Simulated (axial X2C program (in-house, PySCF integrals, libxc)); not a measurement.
CoH⁻: relativistic diatomic calculation

CoH⁻, single determinant with M_S = 3/2 and |Λ| = 0 (not the lowest found). Computed at this level: PBE0, spin-free X2C-1e, Co dyall-acv3z, H dyall-av3z (cores contracted) (axial X2C program (in-house, PySCF integrals, libxc)).

## The input
```
{"zs": [27, 1], "q": -1, "bas": ["dyall-acv3z", "dyall-av3z"], "levels": ["PBE0", "HF", "PBE50"], "cc": true, "r0": 1.43, "thr": -2.0, "nmax": 90, "npts": 10, "nst": 2, "ntry": 6}
```

The line is the task of a batch: nuclear charges, charge, bases, the levels to run, a first guess of the distance and further settings. This report covers PBE0 without spin-orbit coupling. The log is that of the reference distance 1.588 Å, started from orbitals converged before.

Hardware: 1 thread of Arm Neoverse V1, 112 GiB of memory available, shared host.

The run was one of a batch that the task file lists, launched with:
```bash
python <driver script> task.json out
```

## The program's output
```
spin-free X2C-1e  PBE0
basis functions 150  fitting functions 777  grid points 5070
iter        total energy     max residual
   1      -1393.636378054     2.01e-05
   2      -1393.636378088     2.11e-05
   3      -1393.636378096     9.84e-06
   4      -1393.636378107     5.66e-06
   5      -1393.636378113     3.83e-06
   6      -1393.636378113     3.41e-06
converged
one-electron -1952.77601609  Coulomb 610.34599706  exact exchange -14.73225122  xc functional -45.47145339  nuclear repulsion 8.99734553
```

## The points of the curve

| R (Å) | E (hartree) | dipole (D; origin at the first atom, positive when the second is positive) | highest filled (eV) | lowest empty (eV) |
| --- | --- | --- | --- | --- |
| 1.382 | −1393.628568 | 4.62 | 0.84 | 1.74 |
| 1.445 | −1393.633147 | 3.99 | 0.83 | 1.77 |
| 1.493 | −1393.635127 | 3.52 | 0.82 | 1.79 |
| 1.540 | −1393.636140 | 3.06 | 0.80 | 1.82 |
| 1.588 | −1393.636378 | 2.62 | 0.78 | 1.84 |
| 1.644 | −1393.635894 | 2.12 | 0.75 | 1.86 |
| 1.699 | −1393.634782 | 1.64 | 0.71 | 1.87 |
| 1.771 | −1393.632688 | 1.04 | 0.66 | 1.90 |
| 1.858 | −1393.629453 | 0.33 | 0.59 | 1.92 |

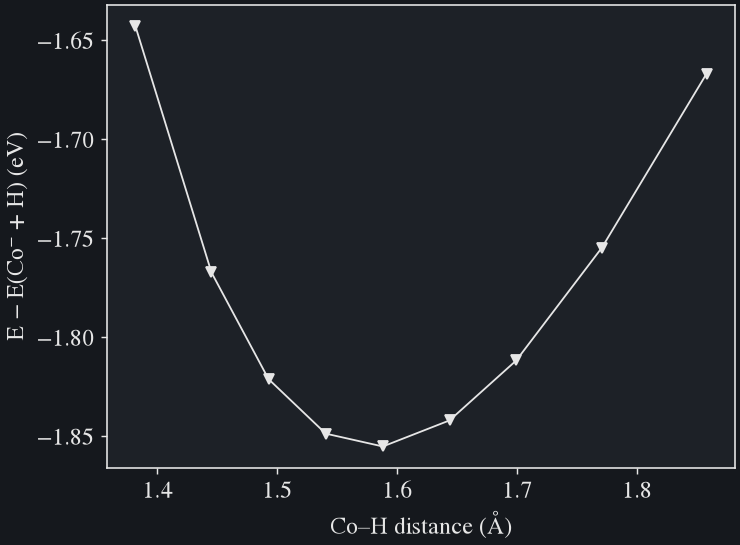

**Figure 1.** Energy at 9 bond lengths, for one set of occupations held fixed; the line joins the points. A polynomial of degree 6 through 9 points gives rₑ = 1.581 Å, ωₑ = 1440 cm⁻¹, ωₑxₑ = 42 cm⁻¹ and Bₑ = 6.806 cm⁻¹. The minimum lies 1.86 eV below Co⁻ + H, each computed as one determinant at the same level.

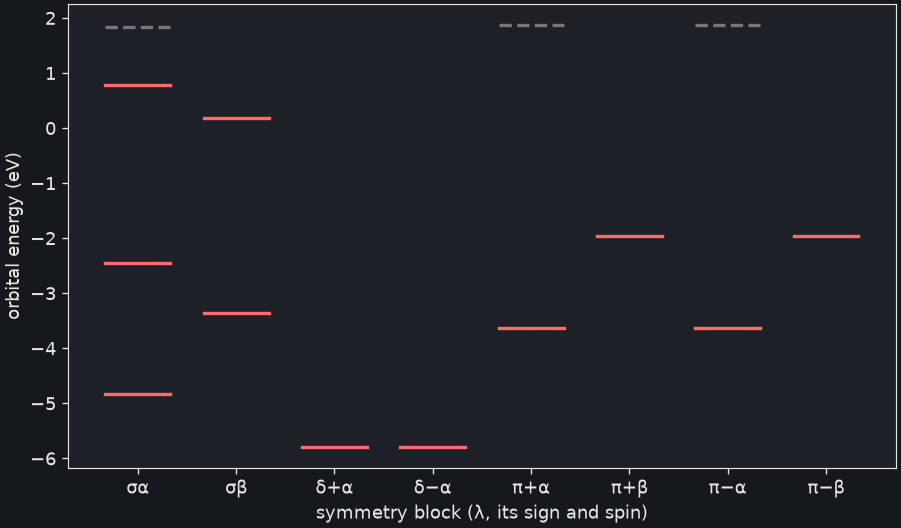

**Figure 2.** Orbital energies near the frontier at 1.59 Å, filled (solid) and empty (dashed); a label such as π−α means λ = −1 and α spin. The highest filled orbital (σα; 56 % Co p, 28 % Co s) lies at 0.78 eV, the lowest empty one (σα; 89 % Co p, 9 % Co s) at 1.84 eV. A filled level above zero is held only by the finite basis .

## Summary

| quantity | value |
| --- | --- |
| outcome | converged; a filled level lies above zero |
| bond length rₑ | 1.581 Å |
| ωₑ | 1440 cm⁻¹ |
| energy at the minimum | −1393.63638 hartree |
| depth below the fragments | 1.86 eV |
| largest ⟨S²⟩ along the curve | 3.81 |
| wall time | 4.4 s |
| peak memory | 0.66 GiB |

## Remarks

The highest filled level (PBE0, up to 0.84 eV) lies above zero. That is common for anions, where the functional's self-interaction leaves the outer electrons unbound; only the finite basis holds them, so such levels depend on it. Caveats: 9 of the 10 points asked for were kept.
